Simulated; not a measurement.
BNH5SCl: several calculations on one system

### Relaxation

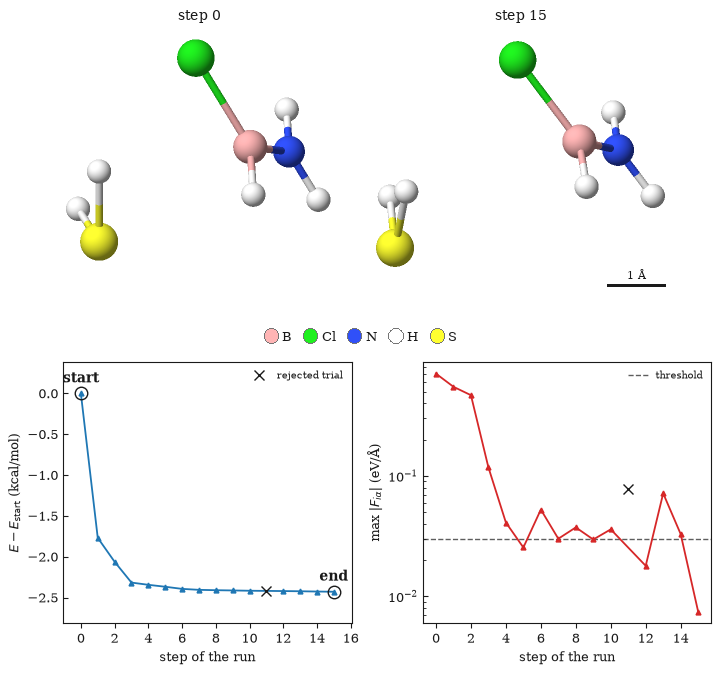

First and last geometry of a relaxation of BNH$_{5}$SCl, with the history of the run. Style: ball-and-stick. Shown from a free direction.

The run was meant to prepare an end point of a later path (reaction) calculation, from a guessed geometry; whether the relaxed structure still is that end point isn't judged here.

Method: RKS PBE0-D4/6-31G* in the program.

Input file:
```yaml
crystal:
  periodic: [false, false, false]
  atoms:
    - { symbol: B, position_ang: [0.081724, -0.143439, -0.058411] }
    - { symbol: Cl, position_ang: [-0.035603, -0.966526, 1.57647] }
    - { symbol: "N", position_ang: [1.286337, -0.207803, -0.734008] }
    - { symbol: H, position_ang: [2.108813, -0.647818, -0.350252] }
    - { symbol: H, position_ang: [1.415697, 0.250601, -1.62131] }
    - { symbol: H, position_ang: [-0.911153, 0.34265, -0.497428] }
    - { symbol: S, position_ang: [-0.013205, 2.672014, 1.233955] }
    - { symbol: H, position_ang: [1.21551, 2.622843, 1.779451] }
    - { symbol: H, position_ang: [-0.42402, 1.554277, 1.924733] }
basis:
  gaussian: { orbitals: "6-31G*" }
hamiltonian:
  xc: pbe0
  dispersion: d4
relax:
  f_tol: 0.03
  max_steps: 50
output:
  orbitals: {}
```

Launched with:
```bash
dft run input.yaml --threads 1 --pin off --max-ram 2048MiB --backend cpu --events-out ev --progress --plain --runs-dir out
```

Q: Did the run converge, and what did it change?

A: It converged. The largest move after the best rigid fit is that of S7, 0.46 Å. Largest moves by element: S 0.46 Å, H 0.45 Å, B 0.17 Å, N 0.14 Å, Cl 0.14 Å. Some distances before and after: B1–Cl2 1.834 → 1.782 Å, S7–H9 1.377 → 1.345 Å. Among the angles between lasting bonds that change: N3–B1–H6 124.5° → 122.0°. The energy falls by 2.43 kcal/mol in 14 accepted moves (15 points after the start). The largest force component goes from 0.71 to 0.0075 eV/Å. The line search rejected the trial step at point 11 of the run, counted from 0. The forces were under the threshold at step 5 (counted from 0), but the run went on from there.

Limits of the set-up: the start holds two separate molecules, 2.6 Å apart at their closest, whose relative position is a soft coordinate.

### Relaxation

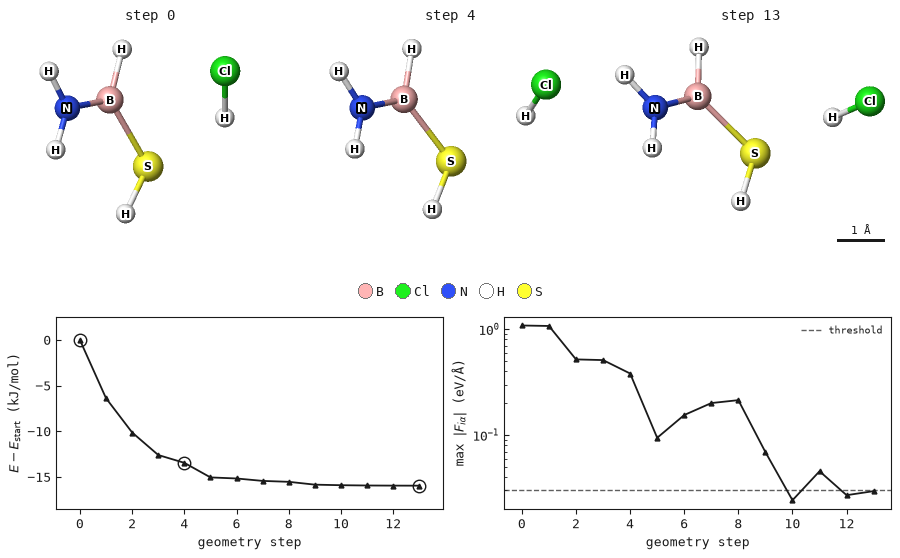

Frames of a relaxation of BNH$_{5}$SCl, marked on the history of the run. A ball-and-stick model, seen at a tilt.

The run was meant to prepare an end point of a later path (reaction) calculation, from a guessed geometry; whether the relaxed structure still is that end point isn't judged here.

Level of theory: RKS PBE0-D4/6-31G*.

The input:
```yaml
crystal:
  periodic: [false, false, false]
  atoms:
    - { symbol: B, position_ang: [0.064311, 0.610457, -0.22382] }
    - { symbol: Cl, position_ang: [-0.044883, -0.721948, 2.54082] }
    - { symbol: "N", position_ang: [1.309779, 0.137179, -0.613897] }
    - { symbol: H, position_ang: [1.432196, -0.810861, -0.935918] }
    - { symbol: H, position_ang: [2.175943, 0.644137, -0.511217] }
    - { symbol: H, position_ang: [-0.925565, -0.038448, -0.363601] }
    - { symbol: S, position_ang: [-0.199724, 2.332404, 0.458541] }
    - { symbol: H, position_ang: [1.092249, 2.725549, 0.512] }
    - { symbol: H, position_ang: [-0.180206, 0.598331, 2.390292] }
basis:
  gaussian: { orbitals: "6-31G*" }
hamiltonian:
  xc: pbe0
  dispersion: d4
relax:
  f_tol: 0.03
  max_steps: 50
```

Run as
```bash
dft run input.yaml --threads 1 --pin off --max-ram 2048MiB --backend cpu --events-out ev --progress --plain --runs-dir out
```

Describe the path.

The atom that moves furthest after the best rigid fit is Cl2 (1.16 Å). Largest moves by element: Cl 1.16 Å, H 0.59 Å, S 0.40 Å, B 0.28 Å, N 0.27 Å. Some distances before and after: B1–S7 1.871 → 1.831 Å, Cl2–H9 1.336 → 1.304 Å. After 13 geometry steps the energy has fallen by 15.9 kJ/mol. The largest force component goes from 1.1 to 0.03 eV/Å. The forces were under the threshold at step 10 (counted from 0), but the run went on from there. From step 0 to 4: Cl2 moves most (0.54 Å), energy −13.4 kJ/mol. From step 4 to 13: Cl2 moves most (0.62 Å), energy −2.50 kJ/mol.

```csv
step,"E − E(0), kJ/mol","largest force component, eV/Å"
0,0.00,1.0848
1,-6.37,1.0734
2,-10.12,0.5188
3,-12.58,0.5112
4,-13.44,0.3817
5,-15.03,0.0943
6,-15.15,0.1548
7,-15.42,0.2007
8,-15.52,0.2139
9,-15.83,0.0691
10,-15.89,0.0243
11,-15.92,0.0456
12,-15.93,0.0271
13,-15.94,0.0296
```

Limits of the set-up: the start holds two separate molecules, 2.6 Å apart at their closest, whose relative position is a soft coordinate.

### Path

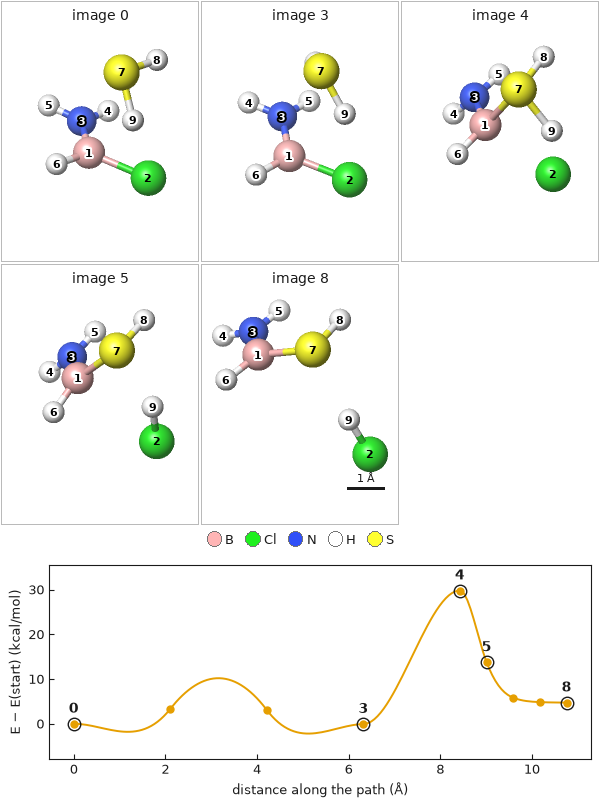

A nudged-elastic-band calculation for BNH5SCl, made up at the start of BNH3Cl and H$_{2}$S. Images are numbered from 0 (start) to 8 (end). Style: ball-and-stick. Shown from a free direction.

These are results of RKS PBE0-D4/6-31G*, not measurements. Settings: 7 movable images; climbing image; force threshold 0.05 eV/Å; iteration limit 60; starting path through a guess of the saddle point.

Describe the mechanism and the energy profile.

Answer. The path has more than one stage, and so few images may leave a stage unresolved. Breaking: B1–Cl2 (1.78 → 2.29 at the top → 4.12 Å), S7–H9 (1.34 → 1.50 at the top → 2.33 Å). Forming: B1–S7 (3.70 → 1.98 at the top → 1.83 Å), Cl2–H9 (2.98 → 1.75 at the top → 1.30 Å). Forward barrier 29.8 kcal/mol, backward barrier 25.1 kcal/mol, with image 4 at the top; the reaction energy is +4.7 kcal/mol. The profile has 2 maxima (images 1, 4) with a dip at image 3 (−0.1 kcal/mol), so the process runs in steps. The band converged in 53 iterations. The largest component of the band force went from 7.5 to 0.032 eV/Å. The climbing image converged on the top of the path. Its curvatures weren't checked.

Limits of the set-up: the start holds two separate molecules, 3.0 Å apart at their closest, whose relative position is a soft coordinate.

Wall time of the runs with 9 atoms in the input: PBE0-D4/6-31G* relaxation (2 runs), 21 to 22 s each; PBE0-D4/6-31G* path search, 8.6 min. They ran on one thread of AMD EPYC 9R45 (Zen 5). This isn't a like-for-like benchmark. The hosts were shared, and the program was a development build.
